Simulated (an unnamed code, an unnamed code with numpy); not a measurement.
# Carriers in AlGaN2 ([0001] superlattice of 1 + 1 bilayers, cell built by hand), part 3 of 3

Aim: where do the bands of AlGaN2 ([0001] superlattice of 1 + 1 bilayers, cell built by hand) have their extrema, how heavy are electrons and holes, and what Seebeck coefficient follows?

unnamed code; DFT r2SCAN, scalar-relativistic, plane waves, PAW; PAW set soft_1.

So far, gap on the ground-state mesh (eV): step 2 (a first look on a coarse mesh) 3.37; step 3 (relaxing cell and atoms, k-mesh 9×9×4) 3.39; step 4 (relaxing cell and atoms, k-mesh 9×9×4, smearing width 0.02 eV) 3.40. The relaxed cell has a = 3.143, c = 5.093 Å (conventional setting).

The structure was built from a prototype and need not be the compound's stable phase.

## 7. Effective masses

Central differences along 13 directions give the curvature at each extremum. Two step lengths are used, which the caption names.

The input, input.yaml:

```yaml
crystal:
  lattice:
    - [3.1433175238, 0.0, 0.0]
    - [-1.5716587619, 2.7221928278, 0.0]
    - [0.0, 0.0, 5.0928245637]
  atoms:
    - { symbol: Ga, position: [0.3333333333, 0.6666666667, -0.0007432084] }
    - { symbol: Al, position: [0.6666666667, 0.3333333333, 0.4972777919] }
    - { symbol: "N", position: [0.3333333333, 0.6666666667, 0.3844326401] }
    - { symbol: "N", position: [0.6666666667, 0.3333333333, 0.8690327764] }
kpoints:
  mp_grid: { grid: [9, 9, 4] }
hamiltonian:
  xc: r2scan
  pseudopotentials: { kind: paw, paw: { folder: soft_1 } }
scf:
  occupations: { method: gaussian, width: 0.01 }
  n_extra_bands: 10
output:
  eigenvalues: true
  eigenstates:
    kpoints:
      - [0.0, 0.0, 0.0]
      - [0.004002196, -0.002001098, 0.0]
      - [0.0, 0.003466004, 0.0]
      - [0.0, 0.0, 0.006484386]
      - [0.00282998, 0.001035845, 0.0]
      - [0.00282998, -0.003865825, 0.0]
      - [0.00282998, -0.00141499, 0.004585153]
      - [0.00282998, -0.00141499, -0.004585153]
      [... 98 more points cut here ...]
basis:
  ecutwfc: 600.0
checkpoint:
  read: start.run
  write: ck
  compress: false
  write_wavefunctions: false
  write_every: 100000
```

On the command line:

```sh
$ dft run input.yaml --threads 4 --pin off --max-ram 9216MiB --backend cpu --events-out ev --progress --plain --runs-dir out
```

Numbers of over 12 decimals in the logs are rounded to 6 here.

What it wrote:

```text
[...]
Crystal: 4 atoms, lattice volume = 43.578 Å³
Basis set: ecut = 600 eV, 1437 PW (Γ), exchange–correlation on 108×108×180 points (64 copies of the dense FFT grid, shifted against one another)
Bands: 23, of which v1, the nominal top of the filled ones, is band 13 counted from 1 (12 counted from 0)
Symmetry: 6 space group operations
[...]
k-points: 43 of 324 (time reversal used)
[...]
SCF iter   2: F=-5104.849174 eV  HF=-5104.849174 eV  |F-HF|=2.73e-12  |Δ(HF+E_count)|=   2.21e-9  Δρ=1.25e-7  dr2=5.38e-12  dr2_τ=8.55e-13  ethr=1.00e-12  ⟨swp⟩=3.6  Hψ=2548  notcnv=0
SCF 1 converged in 2 iterations: F = -5104.849174 eV  dr2 = 5.38e-12
[...]
SCF converged after 2 iterations
Free energy (F): -5104.849174 eV
[...]
Internal energy: -5104.849174 eV  (E = F + TS)
E sigma→0 (E₀):  -5104.849174 eV
Fermi energy:    10.002750 eV
[...]
--- Band table (eV; the first three rows and the last of 43) ---
  k-point 0: bands = [... 9 lower, 7.1381, 8.1790, 8.3052, 8.3052, 11.7002, 14.5565, 18.8680, 19.6408, ... 6 higher]
  k-point 1: bands = [... 9 lower, 7.2242, 7.2242, 8.2122, 8.2122, 12.7380, 14.6638, 18.4863, 19.5908, ... 6 higher]
  k-point 2: bands = [... 9 lower, 7.3309, 7.3309, 8.0985, 8.0985, 13.7950, 14.6227, 18.1049, 18.8050, ... 6 higher]
  k-point 42: bands = [... 9 lower, 4.0284, 4.2773, 6.9465, 7.1774, 15.5516, 15.8995, 16.2768, 16.5974, ... 6 higher]
```

The job ended after 15 s (4 threads of AMD EPYC (Zen 3), shared host; peak memory 0.54 GiB).

Numbers from this step:

```
gap                             : 3.395 eV
least direct gap at the extrema : 3.395 eV
```

Principal masses from central differences at 0.008 and 0.03 1/Å; none where several bands meet, where no mass tensor could be fitted or where the gap at the point is too small for a parabola. Band extrema:

```tsv
band	point	k1	k2	k3	valleys in the zone	degeneracy	E - E_VBM (eV)	direct gap there (eV)	m1 (m_e)	m2 (m_e)	m3 (m_e)	DOS mass of one valley (m_e)	conductivity mass (m_e)	non-parabolicity (1/eV)
conduction	Γ	0	0	0	1	1	3.395	3.395	0.243	0.243	0.243	0.243	0.243	-
valence	Γ	0	0	0	1	2	0	3.395	-	-	-	-	-	-
```

Cartesian directions of the cell. Directional masses, by row:

```tsv
band	point	branch from the edge	offset from the edge (eV)	m along 100 (m_e)	m along 010 (m_e)	m along 001 (m_e)	m along 110 (m_e)	m along 101 (m_e)	m along 011 (m_e)	m along 111 (m_e)
conduction	Γ	1	0	0.243	0.243	0.243	0.243	0.243	0.243	0.243
valence	Γ	1	0	2.07	2.07	3.4	2.06	2.57	2.89	2.23
valence	Γ	2	0	0.258	0.258	3.4	0.258	0.479	0.469	0.376
```

The band alignment (eV, zero at the valence-band maximum):

```tsv
	energy (eV)
conduction Γ	3.40
valence Γ	0.00
valence Γ	0.00
```

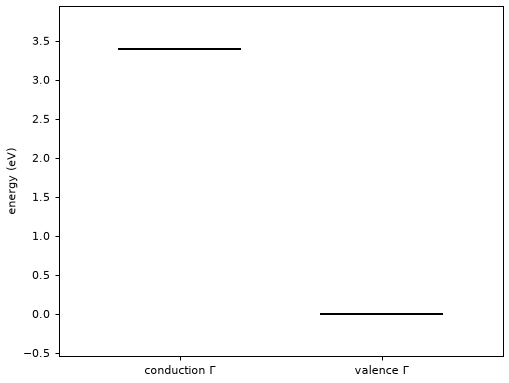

Band alignment.

The refined gap is 3.395 eV, within a few meV of the value on the ground-state mesh.

## 8. Boltzmann transport at constant relaxation time

The bands are interpolated by star functions and summed on a fine mesh. With rigid bands and one relaxation time τ, the Seebeck coefficient is free of τ and the conductivities scale with it.

This step: DFT r2SCAN, scalar-relativistic, plane waves, PAW; PAW set soft_1 (unnamed code with numpy post-processing).

Numbers from this step:

```
hole density-of-states mass at 300 K     : 2.97 m_e, all valleys
electron density-of-states mass at 300 K : 0.237 m_e, all valleys; rough where light
gap used                                 : 3.395 eV
```

Rigid bands, constant relaxation time; rows that the mesh does not resolve are left out; y agrees with x. Transport, by row:

```tsv
T (K)	doping (cm^-3, + holes)	mu - E_VBM (eV)	S x (uV/K)	S z (uV/K)	sigma/tau x (1/(Ω m s))	sigma/tau z (1/(Ω m s))	kappa_e/tau x (W/(m K s))	kappa_e/tau z (W/(m K s))	S² sigma/tau x (W/(m K² s))	S² sigma/tau z (W/(m K² s))	R_H, B along z (cm³/C)	Lorenz number (1e-8 V²/K²)	conductivity mass (m_e)	minority/majority carriers	mean S with tau ~ 1/DOS (uV/K)
300	-1.00e21	4.455	-12.1	-13.8	6.24e19	6.26e19	4.35e14	4.60e14	9.06e9	1.19e10	-0.00609	2.37	0.451	1.80e-76	-4.4
300	-3.00e20	3.952	-16.5	-22.2	2.37e19	2.42e19	1.76e14	1.85e14	6.46e9	1.19e10	-0.021	2.51	0.355	1.80e-67	-1
300	1.00e17	0.185	827.6	832.2	2.06e15	8.73e14	1.12e10	4.95e9	1.41e9	6.04e8	86.8	1.83	1.69	3.40e-53	786.3
300	1.00e18	0.1255	629.2	633.8	2.06e16	8.73e15	1.12e11	4.95e10	8.16e9	3.51e9	8.68	1.83	1.69	3.40e-55	588
300	3.00e18	0.0969	534.6	539.3	6.18e16	2.62e16	3.37e11	1.49e11	1.77e10	7.62e9	2.89	1.83	1.69	3.80e-56	493.5
300	1.00e19	0.0653	431.2	435.8	2.06e17	8.74e16	1.13e12	4.97e11	3.83e10	1.66e10	0.867	1.84	1.69	3.30e-57	390.2
300	3.00e19	0.0354	337.5	342.1	6.19e17	2.63e17	3.42e12	1.51e12	7.05e10	3.08e10	0.288	1.85	1.69	3.50e-58	296.9
300	1.00e20	-9.00e-4	237.1	241.8	2.07e18	8.82e17	1.17e13	5.20e12	1.16e11	5.16e10	0.0855	1.91	1.69	2.60e-59	197.5
300	3.00e20	-0.0438	152.6	157.3	6.18e18	2.68e18	3.77e13	1.68e13	1.44e11	6.63e10	0.0278	2.04	1.69	1.60e-60	113.9
300	1.00e21	-0.1194	84.9	90.2	1.98e19	8.93e18	1.38e14	6.32e13	1.42e11	7.26e10	0.00815	2.33	1.74	2.60e-62	46.5
600	-1.00e21	4.451	-19.8	-19.5	6.09e19	6.24e19	8.76e14	9.03e14	2.38e10	2.38e10	-0.00624	2.4	0.459	1.50e-38	-3.8
600	-3.00e20	3.947	-38.4	-38.8	2.37e19	2.45e19	3.39e14	3.50e14	3.50e10	3.69e10	-0.0209	2.38	0.352	8.60e-34	-9.1
600	-1.00e20	3.68	-71	-72.7	9.23e18	9.41e18	1.25e14	1.27e14	4.66e10	4.97e10	-0.0626	2.25	0.303	4.50e-31	-41.8
600	-1.00e19	3.422	-210.6	-213.5	1.07e18	1.05e18	1.23e13	1.22e13	4.73e10	4.78e10	-0.627	1.93	0.266	6.50e-28	-169.6
600	-3.00e18	3.347	-307.4	-310.5	3.25e17	3.18e17	3.63e12	3.61e12	3.07e10	3.06e10	-2.09	1.87	0.262	9.40e-27	-262
600	-1.00e18	3.286	-400	-403.1	1.09e17	1.06e17	1.20e12	1.20e12	1.74e10	1.73e10	-6.28	1.85	0.261	9.20e-26	-353.2
600	-1.00e17	3.165	-597.4	-600.5	1.09e16	1.06e16	1.20e11	1.19e11	3.90e9	3.84e9	-62.8	1.84	0.26	9.50e-24	-550.1
600	1.00e17	0.424	922.3	930.6	2.01e15	8.95e14	2.35e10	1.12e10	1.71e9	7.75e8	84.4	1.98	1.72	9.50e-24	868.7
600	1.00e18	0.3049	723.9	732.2	2.01e16	8.95e15	2.35e11	1.12e11	1.05e10	4.80e9	8.44	1.98	1.72	9.50e-26	670.3
600	3.00e18	0.2479	629.3	637.6	6.02e16	2.69e16	7.06e11	3.36e11	2.39e10	1.09e10	2.81	1.98	1.72	1.10e-26	575.7
600	1.00e19	0.1853	525.7	534	2.01e17	8.95e16	2.36e12	1.12e12	5.55e10	2.55e10	0.844	1.98	1.72	9.40e-28	472.2
600	3.00e19	0.1275	431.6	439.9	6.02e17	2.69e17	7.09e12	3.37e12	1.12e11	5.20e10	0.281	1.99	1.72	1.00e-28	378.1
600	1.00e20	0.0618	329.6	338	2.00e18	8.97e17	2.38e13	1.13e13	2.18e11	1.02e11	0.0842	2	1.72	8.60e-30	276.4
600	3.00e20	-0.0047	240.3	248.6	5.97e18	2.70e18	7.26e13	3.48e13	3.45e11	1.67e11	0.028	2.05	1.73	8.00e-31	187.7
600	1.00e21	-0.0981	154.1	162.2	1.95e19	9.08e18	2.48e14	1.21e14	4.63e11	2.39e11	0.00844	2.14	1.76	3.90e-32	106.5
900	-3.00e20	3.938	-57.4	-57.6	2.35e19	2.43e19	4.86e14	5.00e14	7.74e10	8.06e10	-0.021	2.3	0.356	2.10e-22	-18.5
900	-1.00e20	3.664	-102.7	-104.5	9.03e18	9.22e18	1.74e14	1.77e14	9.52e10	1.01e11	-0.0629	2.14	0.31	2.10e-20	-63.4
900	-1.00e19	3.371	-262.2	-265.4	1.01e18	1.01e18	1.71e13	1.73e13	6.97e10	7.11e10	-0.63	1.89	0.278	9.20e-18	-216
900	-3.00e18	3.267	-362	-365.3	3.08e17	3.05e17	5.11e12	5.14e12	4.04e10	4.07e10	-2.1	1.85	0.275	1.20e-16	-314.1
900	-1.00e18	3.179	-455.6	-458.9	1.03e17	1.02e17	1.70e12	1.71e12	2.14e10	2.15e10	-6.3	1.84	0.274	1.10e-15	-407.1
900	-1.00e17	2.999	-653.4	-656.8	1.03e16	1.02e16	1.70e11	1.71e11	4.41e9	4.41e9	-63	1.84	0.274	1.10e-13	-604.7
900	1.00e17	0.6857	980.3	992.2	1.96e15	9.16e14	3.32e10	1.72e10	1.88e9	9.01e8	85.2	1.92	1.75	1.10e-13	925.9
900	1.00e18	0.5071	781.9	793.8	1.96e16	9.16e15	3.32e11	1.72e11	1.20e10	5.77e9	8.52	1.92	1.75	1.10e-15	727.5
900	3.00e18	0.4218	687.2	699.2	5.88e16	2.75e16	9.97e11	5.16e11	2.78e10	1.34e10	2.84	1.92	1.75	1.20e-16	632.8
900	1.00e19	0.3282	583.6	595.5	1.96e17	9.16e16	3.32e12	1.72e12	6.68e10	3.25e10	0.852	1.92	1.75	1.10e-17	529.2
900	3.00e19	0.2422	489.2	501.2	5.88e17	2.75e17	9.98e12	5.17e12	1.41e11	6.90e10	0.284	1.92	1.75	1.20e-18	435
900	1.00e20	0.1462	386.5	398.4	1.96e18	9.17e17	3.33e13	1.73e13	2.92e11	1.46e11	0.0852	1.93	1.75	1.10e-19	332.8
900	3.00e20	0.0536	294.7	306.7	5.85e18	2.76e18	1.00e14	5.22e13	5.08e11	2.60e11	0.0284	1.94	1.75	1.10e-20	242.5
900	1.00e21	-0.0645	200	212.1	1.93e19	9.29e18	3.35e14	1.77e14	7.71e11	4.18e11	0.0086	1.97	1.77	7.00e-22	154.1
```

Mean of the diagonal. The Seebeck coefficient by p-type doping:

```tsv
p-type doping (cm^-3)	300 K (μV/K)	600 K (μV/K)	900 K (μV/K)
1.0e17	829	925	984
1.0e18	631	727	786
3.0e18	536	632	691
1.0e19	433	528	588
3.0e19	339	434	493
1.0e20	239	332	390
3.0e20	154	243	299
1.0e21	86.7	157	204
```

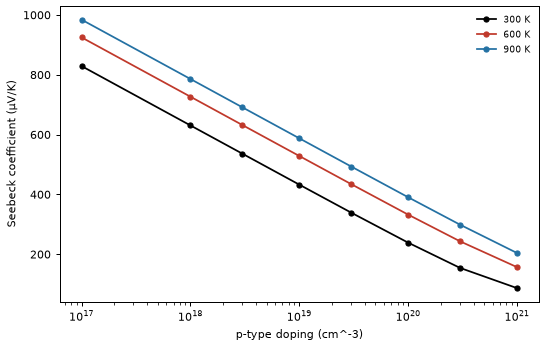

Seebeck coefficient, plotted against p-type doping.

The density of states has structure finer than the step of the table below, so its rows give means over 0.5 eV, whole bins alone (the curve runs from -1.5 to 4.86 eV). Peaks (eV: height): -1.22: 4.98.

The density of states by energy, zero at the valence-band maximum; means over each step:

```tsv
energy (eV)	density of states (states/eV/cell)
-1.0	2.81
-0.5	1.25
0.0	0.281
0.5	0
1.0	0
1.5	0
2.0	0
2.5	0
3.0	0
3.5	0.0121
4.0	0.0452
4.5	0.0877
```

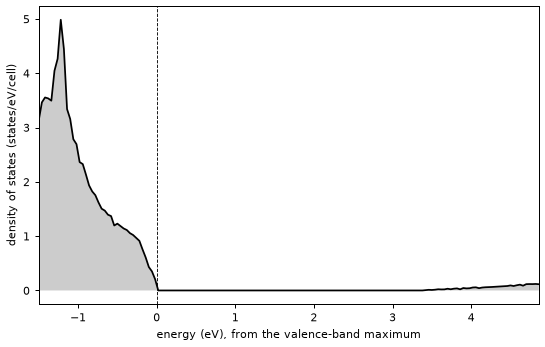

Density of states against energy.

Settings: bands on 12×12×8 points, 759 star functions (5 a point), sums on 72×72×40; no shift of the gap.

The thermal density-of-states mass of electrons, 0.24 mₑ, agrees with 0.24 mₑ from the curvature and the valley count.

## 9. Outcome

```yaml
gap: 3.395 eV, direct
valence_band_maximum: Γ
conduction_band_minimum: Γ
electron_masses_m: 0.243, 0.243, 0.243
hole_masses_along_100_from_the_top_branch_down_m: 2.07, 0.258
hole_masses_along_001_from_the_top_branch_down_m: 3.4, 3.4
seebeck_coefficient_at_300_k_p_type_1e19_cm_minus3_x_y_z: 431, 431, 436 µV/K
```

In words: AlGaN2 ([0001] superlattice of 1 + 1 bilayers, cell built by hand) has a direct gap of 3.40 eV at this level, from Γ to Γ, with conductivity masses of 0.24 mₑ (from the curvature) for electrons and 1.7 mₑ (thermal average) for holes. The conduction valley is nearly isotropic. The valence top is 2-fold degenerate, so holes have several branches whose masses depend on direction. Between 1e17 and 1e18 cm⁻³ the Seebeck coefficient of holes falls by 198 µV/K, the (k/e) ln 10 = 198 µV/K a decade of a non-degenerate gas. The Lorenz number goes from 1.83 there (1.86 for one parabolic band at constant τ) to 2.33 at 1e21 cm⁻³, near the degenerate limit of 2.44, in 1e-8 V²/K². Semilocal functionals usually give gaps that are too small, and light masses that are too light along with them. Spin–orbit coupling is left out, which can shift and split bands of the heavier elements. The PAW files were made for PBE, whichever functional acts on the valence electrons. The cell was built by hand with ideal stacking and relaxed free-standing, without a substrate.

[Launcher and loader lines and one remark on files are left out of these logs.]

[Logs are printed without paths, hosts, clocks, repeated set-up lines and the standing remarks that a program may print on its own settings, such as how far it seeks lower states.]

[Hosts, paths, dates, database ids (printed as entryN), source tags and the programs' standing remarks are cut or masked in the printed files.]
